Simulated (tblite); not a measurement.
**Run report: C3H7GeO, molecular dynamics (part 1 of 2)**

The run: molecular dynamics of C3H7GeO, multiplicity 2, SMILES [CH2]C(=C)[O][GeH3]. Method and program: GFN1-xTB, R-SCC (tblite 0.8.0).

The geometry comes from this level: GFN2-xTB.

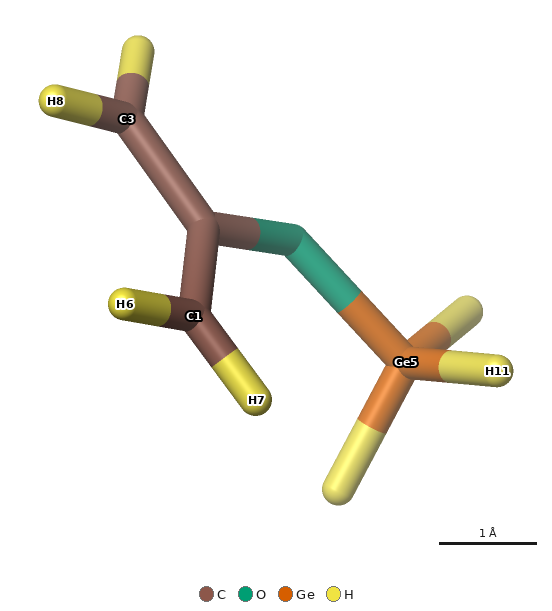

The input geometry (stick view, seen at a tilt; atoms are numbered from 1 in the order of the input). Sticks mark near contacts.

The input (calc.py):
```python
import json
import numpy as np
from ase import Atoms
from ase.units import Bohr
from tblite.ase import TBLite
from ase.units import Debye
from ase import units
from ase.md.velocitydistribution import MaxwellBoltzmannDistribution, Stationary, ZeroRotation
from ase.md.verlet import VelocityVerlet

system = Atoms(["C", "C", "C", "O", "Ge", "H", "H", "H", "H", "H", "H", "H"], positions=Bohr * np.array([
    [-2.703593, 0.584738, 0.391154],
    [-0.322444, 0.334765, 1.405276],
    [0.187499, 0.745799, 3.930309],
    [1.695236, -0.341247, -0.048642],
    [1.844278, -0.998626, -3.288917],
    [-4.272595, 1.111594, 1.561689],
    [-3.034900, 0.254206, -1.590734],
    [-1.288056, 1.285883, 5.209691],
    [2.074522, 0.532676, 4.642906],
    [4.577975, -1.613637, -3.502796],
    [0.152898, -3.190103, -3.924527],
    [1.089200, 1.293914, -4.785429],
]))
start = system.get_positions()

system.calc = TBLite(method="GFN1-xTB", multiplicity=2, verbosity=0)
MaxwellBoltzmannDistribution(system, temperature_K=300, rng=np.random.default_rng(421))
Stationary(system)
ZeroRotation(system)
dyn = VelocityVerlet(system, timestep=0.5 * units.fs, trajectory="md.traj", logfile="-", loginterval=6)
dyn.run(120)
print(f"Energy: {system.get_potential_energy():.6f} eV")
print(f"Dipole: {np.linalg.norm(system.get_dipole_moment()) / Debye:.4f} D")
for a, q in zip(system, system.get_charges()):
    print(f"{a.symbol}{a.index + 1} {q:+.4f}")
print("Final positions (angstrom):")
for a in system:
    print(f"{a.symbol:<2} {a.x:12.6f} {a.y:12.6f} {a.z:12.6f}")
json.dump(dict(energy=system.get_potential_energy(), forces=system.get_forces().tolist(), dipole=system.get_dipole_moment().tolist(), charges=system.get_charges().tolist(),
               symbols=system.get_chemical_symbols(), start=start.tolist(), final=system.positions.tolist()), open("results.json", "w"))
```

Run on 1 thread of Arm Neoverse V1, 24 GiB of memory available, shared host.

Run as:
```bash
python calc.py
```

Log:
```
Time[ps]      Etot[eV]     Epot[eV]     Ekin[eV]    T[K]
0.0000        -446.1922    -446.5399       0.3477   224.1
0.0030        -446.1914    -446.4548       0.2634   169.8
0.0060        -446.1917    -446.4121       0.2204   142.1
0.0090        -446.1916    -446.3835       0.1919   123.7
0.0120        -446.1915    -446.3756       0.1841   118.7
0.0150        -446.1919    -446.4069       0.2150   138.6
0.0180        -446.1913    -446.3702       0.1789   115.3
0.0210        -446.1919    -446.4251       0.2332   150.4
0.0240        -446.1915    -446.4121       0.2206   142.2
0.0270        -446.1917    -446.4087       0.2170   139.9
0.0300        -446.1916    -446.4262       0.2347   151.3
0.0330        -446.1917    -446.4459       0.2542   163.9
0.0360        -446.1918    -446.4603       0.2685   173.1
0.0390        -446.1917    -446.3986       0.2070   133.4
0.0420        -446.1915    -446.3226       0.1311    84.5
0.0450        -446.1916    -446.3377       0.1461    94.2
0.0480        -446.1918    -446.3542       0.1624   104.7
0.0510        -446.1915    -446.3522       0.1608   103.6
0.0540        -446.1919    -446.3896       0.1977   127.4
0.0570        -446.1914    -446.3667       0.1753   113.0
0.0600        -446.1918    -446.3958       0.2040   131.5
Energy: -446.395761 eV
Dipole: 1.6266 D
C1 -0.1262
C2 +0.2835
C3 -0.1079
O4 -0.4616
Ge5 +0.3258
H6 +0.0432
H7 +0.0501
H8 +0.0405
H9 +0.0583
H10 -0.0317
H11 -0.0326
H12 -0.0413
Final positions (angstrom):
C     -1.326926     0.221571     0.079600
C     -0.095999     0.120258     0.753555
C      0.073206     0.594756     2.068979
O      0.966410    -0.453859     0.068841
Ge     0.937079    -0.485005    -1.734248
H     -2.209311     0.614050     0.529935
H     -1.518645    -0.349329    -0.849780
H     -0.766848     1.080843     2.550624
H      0.998855     0.432320     2.586991
H      2.369315    -0.769150    -1.952772
H      0.071541    -1.529858    -2.334228
H      0.568910     0.896555    -2.211905
```

Trajectory as extended XYZ (Å, eV, eV/Å), 21 frames, from step=0 to step=120:
```
12
Properties=species:S:1:pos:R:3:forces:R:3 step=0 time_fs=0.0 energy=-446.53987 temperature=224.1
C    -1.4307    0.3094    0.2070    0.0573  -0.0279  -0.0804
C    -0.1706    0.1772    0.7436    0.3025  -0.0442   0.0450
C     0.0992    0.3947    2.0798   -0.1190   0.0080  -0.0766
O     0.8971   -0.1806   -0.0257   -0.1095   0.1400   0.6295
Ge    0.9759   -0.5284   -1.7404   -0.0254  -0.1491  -0.7765
H    -2.2610    0.5882    0.8264   -0.1757   0.0542   0.0900
H    -1.6060    0.1345   -0.8418   -0.0483  -0.0278  -0.1872
H    -0.6816    0.6805    2.7569   -0.1316   0.0585   0.1749
H     1.0978    0.2819    2.4569    0.1830  -0.0178   0.0901
H     2.4226   -0.8539   -1.8536   -0.1702   0.0188  -0.1075
H     0.0809   -1.6881   -2.0768    0.1667   0.2168   0.0564
H     0.5764    0.6847   -2.5323    0.0703  -0.2296   0.1423
12
Properties=species:S:1:pos:R:3:forces:R:3 step=6 time_fs=3.0 energy=-446.45478 temperature=169.8
C    -1.4205    0.3098    0.2013   -0.5270   0.2138   1.0893
C    -0.1623    0.1637    0.7526   -0.3817  -0.0757  -1.2638
C     0.0909    0.4021    2.0502    0.6757   0.3225   2.0093
O     0.8978   -0.1875   -0.0044    0.4269  -0.2346  -0.0754
Ge    0.9752   -0.5284   -1.7406   -0.9711  -0.3803  -0.3612
H    -2.2648    0.5748    0.8446    0.3484  -0.0855  -0.3045
H    -1.6124    0.1459   -0.8229   -0.1308  -0.1741  -0.9834
H    -0.6839    0.7098    2.7366    0.0455  -0.0244   0.0158
H     1.1139    0.3139    2.4297   -0.4419   0.0283  -0.0730
H     2.3944   -0.7726   -1.8998    0.5342  -0.2850  -0.0995
H     0.0222   -1.6730   -2.1207    0.5629   0.5384   0.2195
H     0.5818    0.7066   -2.4448   -0.1412   0.1566  -0.1732
12
Properties=species:S:1:pos:R:3:forces:R:3 step=12 time_fs=6.0 energy=-446.41209 temperature=142.1
C    -1.4138    0.3111    0.2013   -0.5734  -0.1966  -0.7192
C    -0.1566    0.1498    0.7530   -0.8521  -0.0098  -1.7233
C     0.0868    0.4118    2.0342    0.3601   0.5616   2.6675
O     0.9008   -0.1957    0.0166    0.9226  -0.5737  -0.7017
Ge    0.9734   -0.5288   -1.7412   -0.6162   0.0422  -0.0999
H    -2.2461    0.5562    0.8418   -0.0563   0.0559  -0.0472
H    -1.6264    0.1456   -0.8682    0.2009   0.0547   0.5619
H    -0.6838    0.7376    2.7189    0.0496  -0.0465  -0.0086
H     1.1005    0.3477    2.3993    0.0277  -0.0206   0.1671
H     2.4048   -0.7138   -1.9539    0.3095  -0.3291  -0.0111
H     0.0083   -1.6161   -2.1472    0.4143   0.2092   0.1815
H     0.5762    0.7397   -2.3706   -0.1867   0.2528  -0.2672
12
Properties=species:S:1:pos:R:3:forces:R:3 step=18 time_fs=9.0 energy=-446.38349 temperature=123.7
C    -1.4110    0.3113    0.1971   -0.2519  -0.3846  -1.1758
C    -0.1567    0.1360    0.7419   -0.8274   0.3126  -0.6359
C     0.0852    0.4252    2.0363   -0.0437   0.3270   1.4729
O     0.9086   -0.2069    0.0338    1.1299  -0.7843  -1.1073
Ge    0.9710   -0.5291   -1.7420    0.5725   1.2805   0.0010
H    -2.2321    0.5424    0.8351   -0.4091   0.1753   0.2157
H    -1.6257    0.1481   -0.8773    0.2064   0.0631   0.6703
H    -0.6816    0.7625    2.7026   -0.2020   0.0589   0.2270
H     1.0903    0.3798    2.3834    0.5129  -0.0437   0.3813
H     2.4383   -0.6826   -2.0084   -0.4210  -0.2468   0.1495
H     0.0259   -1.5451   -2.1598   -0.2530  -0.6100  -0.0811
H     0.5563    0.7908   -2.3174   -0.0136  -0.1479  -0.1176
12
Properties=species:S:1:pos:R:3:forces:R:3 step=24 time_fs=12.0 energy=-446.37564 temperature=118.7
C    -1.4104    0.3090    0.1859   -0.4125  -0.0763   0.6483
C    -0.1626    0.1245    0.7264   -0.2827   0.6677   0.9179
C     0.0838    0.4410    2.0492    0.2673   0.0083   0.3755
O     0.9224   -0.2223    0.0453    0.8400  -0.7912  -1.1524
Ge    0.9691   -0.5279   -1.7427    0.7854   1.7946   0.0061
H    -2.2453    0.5414    0.8412    0.1764   0.0318  -0.2058
H    -1.6103    0.1541   -0.8421   -0.1633  -0.1709  -0.8773
H    -0.6934    0.7911    2.7032   -0.0422   0.0062   0.1404
H     1.1132    0.4087    2.3962   -0.2750  -0.0097   0.1135
H     2.4398   -0.6730   -2.0507   -0.5765  -0.2161   0.2122
H     0.0253   -1.5219   -2.1779   -0.4249  -0.7806  -0.1420
H     0.5347    0.8299   -2.2750    0.1081  -0.4638  -0.0363
12
Properties=species:S:1:pos:R:3:forces:R:3 step=30 time_fs=15.0 energy=-446.40692 temperature=138.6
C    -1.4126    0.3058    0.1778   -0.3605  -0.1700   0.2125
C    -0.1703    0.1176    0.7171    0.5332   0.7848   1.7284
C     0.0839    0.4569    2.0650   -0.0699  -0.1386  -0.4133
O     0.9406   -0.2419    0.0506    0.1097  -0.5937  -0.8159
Ge    0.9681   -0.5247   -1.7435   -0.3684   0.9779  -0.1097
H    -2.2479    0.5443    0.8326    0.2164   0.0206  -0.2652
H    -1.6054    0.1479   -0.8651   -0.1215  -0.1049  -0.3782
H    -0.7077    0.8196    2.7146    0.2586  -0.1294  -0.1171
H     1.1174    0.4363    2.4200   -0.4925  -0.0235  -0.0209
H     2.3969   -0.6826   -2.0759   -0.0118  -0.2637   0.1110
H    -0.0051   -1.5583   -2.2052    0.2509   0.0065   0.1870
H     0.5212    0.8321   -2.2370    0.0557  -0.3660  -0.1187
12
Properties=species:S:1:pos:R:3:forces:R:3 step=36 time_fs=18.0 energy=-446.37023 temperature=115.3
C    -1.4170    0.3013    0.1706    0.3223  -0.5356  -1.2629
C    -0.1743    0.1163    0.7198    1.0734   0.6840   1.6090
C     0.0833    0.4718    2.0777   -0.7369  -0.3166  -1.2833
O     0.9593   -0.2647    0.0516   -0.6939  -0.2865  -0.2982
Ge    0.9666   -0.5203   -1.7443   -1.1560   0.0847   0.0455
H    -2.2370    0.5504    0.8051   -0.3532   0.1766   0.1361
H    -1.6098    0.1334   -0.9155    0.1203   0.0767   0.9306
H    -0.7040    0.8386    2.7187    0.0229  -0.0561  -0.0296
H     1.0873    0.4616    2.4445    0.2910  -0.0812   0.1353
H     2.3542   -0.7149   -2.0921    0.6425  -0.3053  -0.0380
H    -0.0169   -1.5972   -2.2176    0.5693   0.4474   0.3595
H     0.5117    0.8056   -2.2099   -0.1018   0.1119  -0.3040
12
Properties=species:S:1:pos:R:3:forces:R:3 step=42 time_fs=21.0 energy=-446.42514 temperature=150.4
C    -1.4193    0.2933    0.1561    0.6686  -0.3346   0.0178
C    -0.1709    0.1199    0.7337    1.0234   0.4677   0.8458
C     0.0780    0.4845    2.0817   -0.3337  -0.3762  -1.2999
O     0.9743   -0.2891    0.0509   -1.2515   0.0320   0.1692
Ge    0.9639   -0.5158   -1.7451   -0.4681  -0.2321   0.1330
H    -2.2491    0.5696    0.7843   -0.0553   0.0763  -0.0363
H    -1.6061    0.1231   -0.9014    0.0441  -0.0605   0.1650
H    -0.6989    0.8530    2.7205   -0.2671   0.0382   0.0763
H     1.0751    0.4800    2.4781    0.2160  -0.1282  -0.0117
H     2.3582   -0.7719   -2.1095    0.2458  -0.1258   0.0594
H     0.0161   -1.6020   -2.2011    0.3052   0.2600   0.2583
H     0.4943    0.7873   -2.2083   -0.1275   0.3833  -0.3769
12
Properties=species:S:1:pos:R:3:forces:R:3 step=48 time_fs=24.0 energy=-446.41211 temperature=142.2
C    -1.4168    0.2829    0.1422    0.8152   0.0712   1.7998
C    -0.1603    0.1267    0.7535    0.5916   0.1258  -0.3625
C     0.0705    0.4947    2.0770    0.2475  -0.0845  -0.1919
O     0.9827   -0.3132    0.0511   -1.4968   0.3201   0.4934
Ge    0.9607   -0.5114   -1.7458    0.6406   0.4159   0.1222
H    -2.2649    0.5947    0.7599    0.4103  -0.1024  -0.2813
H    -1.5994    0.1066   -0.8784   -0.0765  -0.2848  -1.0318
H    -0.7122    0.8687    2.7254   -0.0152  -0.0979  -0.2116
H     1.0770    0.4876    2.5092   -0.4239  -0.1406  -0.3316
H     2.3818   -0.8387   -2.1214   -0.4191   0.1867   0.2274
H     0.0723   -1.5882   -2.1638   -0.3740  -0.4163  -0.0454
H     0.4679    0.7970   -2.2370    0.1003   0.0071  -0.1866
12
Properties=species:S:1:pos:R:3:forces:R:3 step=54 time_fs=27.0 energy=-446.40866 temperature=139.9
C    -1.4085    0.2727    0.1389    1.0702  -0.2325   0.2440
C    -0.1455    0.1345    0.7706    0.1082  -0.2848  -1.5940
C     0.0642    0.5042    2.0706    0.0396   0.1504   0.4889
O     0.9831   -0.3357    0.0539   -1.4677   0.5424   0.6374
Ge    0.9582   -0.5066   -1.7464    0.7227   0.6629   0.0594
H    -2.2524    0.6135    0.7160    0.0073   0.0274   0.0590
H    -1.5952    0.0698   -0.9205    0.2485  -0.0384   0.4105
H    -0.7284    0.8770    2.7139    0.0632  -0.1194  -0.2881
H     1.0508    0.4833    2.5158   -0.0266  -0.1226  -0.1359
H     2.3740   -0.8906   -2.1149   -0.4589   0.3422   0.2319
H     0.0996   -1.6064   -2.1290   -0.5853  -0.5468  -0.1489
H     0.4498    0.8073   -2.2817    0.2789  -0.3808   0.0358
12
Properties=species:S:1:pos:R:3:forces:R:3 step=60 time_fs=30.0 energy=-446.42623 temperature=151.3
C    -1.3925    0.2608    0.1380    1.0614  -0.3337  -0.4780
C    -0.1299    0.1403    0.7766   -0.2858  -0.5171  -2.0532
C     0.0582    0.5147    2.0671   -0.0108   0.0696   0.3075
O     0.9757   -0.3553    0.0600   -1.1752   0.6425   0.5353
Ge    0.9564   -0.5011   -1.7468   -0.3080  -0.2133   0.0578
H    -2.2378    0.6344    0.6761   -0.2007   0.1072   0.2530
H    -1.5717    0.0284   -0.9362    0.3357   0.0814   0.9103
H    -0.7423    0.8767    2.6810   -0.2490   0.0799   0.0515
H     1.0240    0.4686    2.5123    0.5367  -0.0856   0.2253
H     2.3312   -0.9150   -2.0896    0.1383   0.2257   0.0720
H     0.0824   -1.6643   -2.1048   -0.0559   0.2460   0.0302
H     0.4539    0.7883   -2.3245    0.2132  -0.3026   0.0883
```

Time and hardware: the tblite run behind this (12 atoms in its input) took 1.3 s on one thread of Arm Neoverse V1. The machine was shared with other jobs, which can slow a run.
